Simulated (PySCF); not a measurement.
C$_{6}$H$_{9}$NO

Input

```
{"job": {"kind": "uv", "xc": "B3LYP", "basis": "def2-SVPD", "nstates": 8, "ntriplets": 3}, "charge": 0, "multiplicity": 1}
C      2.706368    -0.291560     1.121724
C      1.566089    -0.737059     0.630233
C      0.980156    -0.285979    -0.670261
C     -0.382383     0.395843    -0.439657
C     -0.818192     1.029808    -1.676743
N     -1.171058     1.514358    -2.649998
O     -1.305035    -0.578260     0.001458
C     -2.539580    -0.049592     0.417501
H      3.094178    -0.638121     2.064222
H      3.308822     0.431427     0.595136
H      0.968488    -1.458239     1.170013
H      0.811749    -1.147596    -1.320658
H      1.648879     0.415956    -1.171928
H     -0.274612     1.191984     0.322039
H     -3.056819     0.462108    -0.401836
H     -3.135575    -0.897031     0.749356
H     -2.408472     0.653982     1.249489
```

Run with:

```sh
OMP_NUM_THREADS=1 python probes_run.py task.json out
```

Geometry: GFN2-xTB.

These are results of PySCF, B3LYP/def2-SVPD, SCF density, gas phase, not measurements.

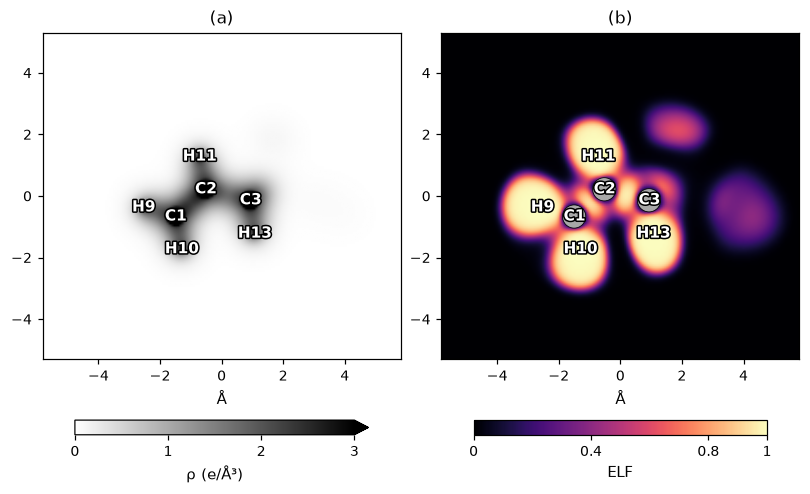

Figure 1. (a) electron density; (b) ELF on the plane of atoms H9, C1 and H10. Grey discs cover the atomic cores in the ELF map.

Q: Read the bonding off the picture.

A: Atoms in the plane: C and H. C–C (1.32 Å): the density is about 2.4 e/Å³ at the midpoint; the ELF peaks at about 0.95 between the atoms; a short, multiple covalent bond. C–H (1.08 Å): the density is about 2 e/Å³ at the midpoint; the ELF climbs to about 1 towards the hydrogen, as it does in any bond to H (a covalent bond by its length).

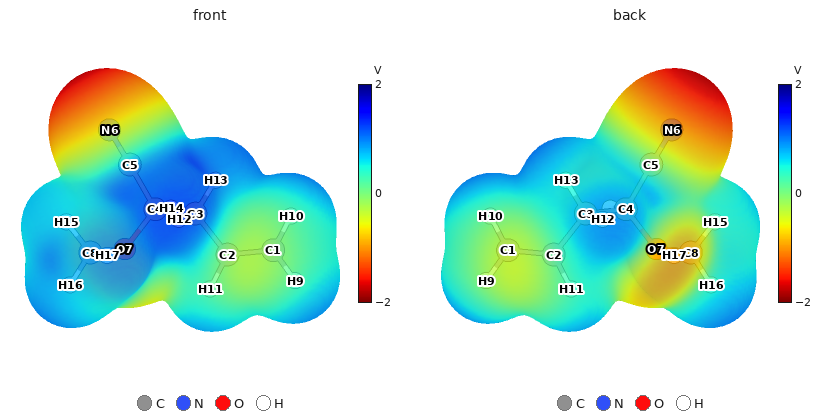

Figure 2. The molecular electrostatic potential painted on the density surface at 0.002 e/bohr³, seen from the front and from behind; red is negative and blue positive.

Q: Where is the surface potential most negative and most positive?

A: The most negative region (about −1.8 V) lies over N6, the most positive (about +1.3 V) over C4, C5 and H14. N6 is a likely acceptor of a hydrogen bond.

Q: What dipole moment does the calculation give?

A: Its dipole moment is 3.23 D.

Cost: the TDDFT B3LYP/def2-SVPD run behind this (17 atoms in its input) took 69 s (wall time) on one thread of Arm Neoverse V1, with a peak memory of 1 GiB. The host was shared with other jobs.
